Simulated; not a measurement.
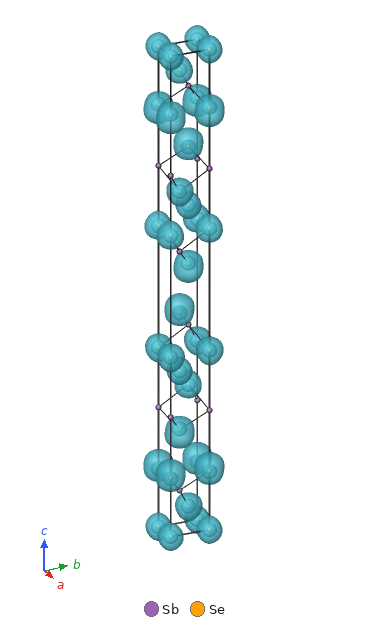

Sb$_{2}$Se$_{5}$. Isosurface of the ELF at 0.7 (cyan), seen slightly off an axis. Core shells and regions of very low density are left out. Sticks mark near contacts.

Space group R-3m; a cell that goes back to a database of computed crystals (as listed there, or changed since), not necessarily the ambient phase; a generated structure, not necessarily the stable one.

Theory: DFT PBE, scalar-relativistic, plane waves, PAW.

In a PAW calculation such maps are meaningful between the atoms, not at the nuclei.

Question: What do the ELF domains correspond to?

Answer: At this value the surface marks out 15 regions wrapped around Se (the valence shell of each), counted in one cell of 21 atoms. Regions shared between cells count once. Along the contacts the grid gives the following. Sb–Se (2.82 Å): the ELF is about 0.55 at the midpoint. Sb–Se (2.98 Å): the ELF is about 0.45 at the midpoint.

The PBE cell relaxation behind this (7 atoms in its input) took 6.8 min on one thread of Intel Xeon 6975P-C (Granite Rapids), with a peak memory of 1.7 GiB. The host was shared, so the time is rough. The program was a development build.
